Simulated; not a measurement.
**Geometry relaxation, with input and output: TiSn$_{3}$O$_{8}$**

TiSn$_{3}$O$_{8}$ (Immm, 12 atoms in the cell), set up with DFT, PBE, plane waves, PAW (unnamed code).

The structure was made by a generator, so it may or may not be a known phase.

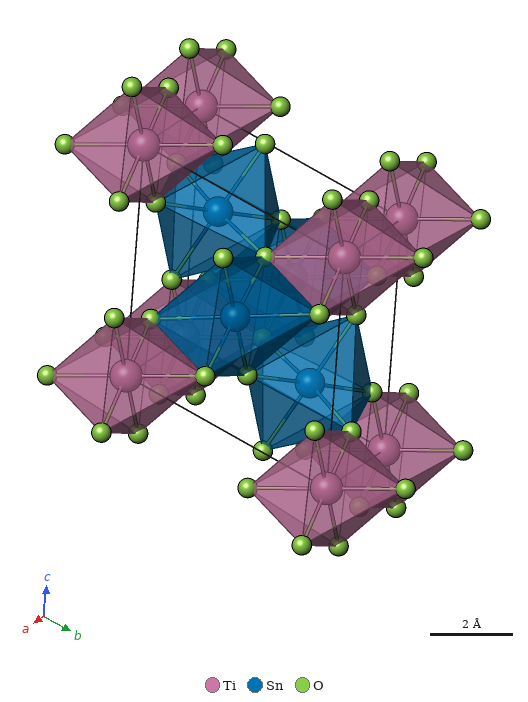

*The starting structure (polyhedral view of the cell of the calculation, seen slightly off an axis; polyhedra are completed across the faces of the cell). An atom can appear more than once, as a periodic image.*

## Input
```yaml
crystal:
  lattice:
    - [-3.1774333679, 3.3783827794, 3.3837131766]
    - [3.1774333679, -3.3783827794, 3.3837131766]
    - [3.1774333679, 3.3783827794, -3.3837131766]
  atoms:
    - { symbol: Ti, position: [0.0, 0.0, 0.0] }
    - { symbol: Sn, position: [0.0, 0.5, 0.5] }
    - { symbol: Sn, position: [0.5, 0.2488240858, 0.7488240858] }
    - { symbol: Sn, position: [0.5, 0.7511759142, 0.2511759142] }
    - { symbol: O, position: [0.7002703228, 0.0, 0.7002703228] }
    - { symbol: O, position: [0.6960096189, 0.5, 0.1960096189] }
    - { symbol: O, position: [0.1894508034, 0.9516365565, 0.762185753] }
    - { symbol: O, position: [0.1894508034, 0.4272650504, 0.237814247] }
    - { symbol: O, position: [0.2997296772, 0.0, 0.2997296772] }
    - { symbol: O, position: [0.3039903811, 0.5, 0.8039903811] }
    - { symbol: O, position: [0.8105491966, 0.5727349496, 0.762185753] }
    - { symbol: O, position: [0.8105491966, 0.0483634435, 0.237814247] }
kpoints:
  mp_grid: { grid: [6, 6, 6] }
hamiltonian:
  xc: pbe
  pseudopotentials: { kind: paw, source: jth }
scf:
  occupations: { method: fixed }
  initial_density: { chi_scale: 0.0 }
output:
  forces: true
  eigenvalues: true
  stress: true
relax:
  adjacent_minimum: "off"
  f_tol: 0.001
  max_steps: 60
  cell: { stress_tol: 0.01 }
```

Hardware: 4 threads of Intel Xeon @ 2.50GHz (Skylake/Cascade Lake), 189 GiB of memory available, shared host.

Run as:
```bash
dft run input.yaml --threads 4 --pin off --max-ram 8192MiB --backend cpu --events-out ev --progress --plain --runs-dir out
```

## Log
```
Warning: [file] the checks of this Ti dataset prove no rule for summing its radial tables, as where they were carried onto another mesh than they were made on, and Gregory's rule is taken, under which a leading mesh point left out moves its sums only by what lay on the interval it spanned. That does not make them correct, and they differ from Quantum ESPRESSO's on this file; a re-export a fraction of a mesh step off can move them. hamiltonian.pseudopotentials.radial_quadrature: simpson_from_first_knot sums it by `pw.x`'s rule; on a PAW file no value gives `pw.x`'s numbers. What more to know: hamiltonian.pseudopotentials.radial_quadrature, in the input reference
Warning: [file] the checks of this Sn dataset prove no rule for summing its radial tables, as where they were carried onto another mesh than they were made on, and Gregory's rule is taken, under which a leading mesh point left out moves its sums only by what lay on the interval it spanned. That does not make them correct, and they differ from Quantum ESPRESSO's on this file; a re-export a fraction of a mesh step off can move them. hamiltonian.pseudopotentials.radial_quadrature: simpson_from_first_knot sums it by `pw.x`'s rule; on a PAW file no value gives `pw.x`'s numbers. What more to know: hamiltonian.pseudopotentials.radial_quadrature, in the input reference
Warning: [file] the checks of this O dataset prove no rule for summing its radial tables, as where they were carried onto another mesh than they were made on, and Gregory's rule is taken, under which a leading mesh point left out moves its sums only by what lay on the interval it spanned. That does not make them correct, and they differ from Quantum ESPRESSO's on this file; a re-export a fraction of a mesh step off can move them. hamiltonian.pseudopotentials.radial_quadrature: simpson_from_first_knot sums it by `pw.x`'s rule; on a PAW file no value gives `pw.x`'s numbers. What more to know: hamiltonian.pseudopotentials.radial_quadrature, in the input reference
Engine: dft, x86_64-unknown-linux-gnu
Pseudopotentials: kind: paw
Pseudopotential: Ti, paw, valence charge 12, recommended cutoff 1230 eV (normal), Ti.paw
Pseudopotential: Sn, paw, valence charge 14, recommended cutoff 6600 eV (normal), Sn.paw
Pseudopotential: O, paw, valence charge 6, recommended cutoff 1380 eV (normal), O.paw
Functional definition: PBE
  parameter kappa = 0.804
  parameter beta = 0.06672455060314922
  exchange = pbe_x(kappa = kappa, mu = beta*pi^2/3)
  correlation = pbe_c(beta = beta)
Error: memory limit exceeded: the `cold-start seed` phase needs 10.51 GiB against the run's memory maximum of 8.00 GiB; largest carriers: wavefunctions 7.64 GiB, ion tables 1.04 GiB, plane-wave basis 0.62 GiB, reference plane-wave basis 0.47 GiB, unmodelled-tail allowance 0.36 GiB; this run sums exchange and correlation above basis.xc_grid: 1 (its plan line states the level, which a resume's fixed deck keeps): xc box scratch, where this phase holds it, is freed by typing basis.xc_grid: 1 where that is served, the dense box, on which forces and the stress change with where the atoms sit on the grid; above 1 it holds sets of fields, each of the dense FFT grid's size, one where xc_sum_sets_ram_shed is told, and more where that grid is small for the threads, which a lower --threads can ease, or where more sets divide its points along the first axis more evenly among the threads; basis.xc_grid: 2 can take less where it holds more than four sets; beside a kernel that the sum folds it holds no such fields, which stand under nonlocal-correlation fold; on files that bring a core charge a lower level frees more under converged xc re-evaluation or converged xc re-evaluation excess, where this phase holds it, and far more under ion tables or, behind the SCF, source scf tables, which hold that charge on the exchange–correlation grid, the cube of the level in points for each point of the dense grid (where the key is left out runs that use forces, runs that use the stress, dielectric runs by a finite field, finite-displacement phonons, runs of phonons.displacement_patterns under a GGA or a meta-GGA, phonons by method: dfpt, dielectric runs by the response, runs on support functions, runs on PAW files under a meta-GGA or a hybrid on one, runs at kind: all_electron or under a hybrid on a GGA, runs under a text's formulas of a gradient, and runs on PAW files that evaluate rPW86 or Becke's exchange or LYP's correlation can take a finer level, which can go by the root key accuracy; a number is taken as typed; a frozen pass over a finer state takes that state's level too); a lower level also moves a phonon response's frequencies, a U that a linear-response series measures and a field's Born charges, by the response (dielectric, § Limitations, in the input reference) or by a finite field; with basis.ecutrho_ratio left out a phonons.method: dfpt run under a GGA can take a denser grid at level 1, and more memory; under checkpoint.post_process_only, output.atomic_orbital_hamiltonian's pass stands at its saved state's level: that level is lowered only in the run that saves the state, and a lower --threads takes less chiefly on a dense grid that is small for the threads; a later phase of this entry needs more than this one; wavefunction blocks cannot be spilled: the run varies the cell
with nothing else changed it takes a maximum of at least 10.51 GiB, with nothing to spare, and 11.56 GiB leaves up to a tenth: --max-ram 11.56GiB where that set the maximum, else more of the term that did, and with no share typed, where 11.56 GiB is over 0.88 of the host's memory or its container's limit, a share of 0.88 or more that holds the maximum too (--max-ram-frac F), where one does; The budget is ten elevenths of this run's memory maximum, which was set by `override`, `--max-ram`. Only more of that lifts it, as far as the next of its terms, where there is one: `probe`, the memory found free on the host or within its container's limit (plus what this process already holds); `hard-limit-fraction`, `--max-ram-frac`'s share of the host's memory or its container's limit, at most the whole. Or run on fewer --threads (every phase holds memory for each worker), or reduce the deck (k-points, bands, cutoff, basis.xc_grid; a resume cannot: its deck is fixed); --dry-run prints the memory plan (there is none under scf.eigensolver.kind: dense, nor of a phonons: deck that is refused for the q-mesh of its integrals; under relax.cell it leaves out what runs after the relaxation; the manual's page Python interface lists what else it leaves out, under The engine at run.memory_plan())
```

## What the run reported

| quantity | value |
| --- | --- |
| outcome | refused by the program |
| space group (tolerance 0.01 Å) | Immm (71) |

## What went wrong

Settings chosen away from the usual ones: hamiltonian.pseudopotentials set to {"kind": "paw", "source": "jth"}; scf.initial_density.chi_scale set to 0.0; basis.ecutwfc removed. The program refused the input: “memory limit exceeded: the `cold-start seed` phase needs 10.51 GiB against the run's memory maximum of 8.00 GiB; largest carriers: wavefunctions 7.64 GiB, ion tables 1.04 GiB, plane-wave basis 0.62 GiB, reference plane-wave basis 0.47 GiB, unmodelled-tail allowance 0.36 GiB …”

Run time: the unnamed-code run behind this (12 atoms in its input) lasted 29 s of wall time on 4 threads of Intel Xeon at 2.5 GHz (Skylake/Cascade Lake). The machine was shared, and the unnamed code was a development build.
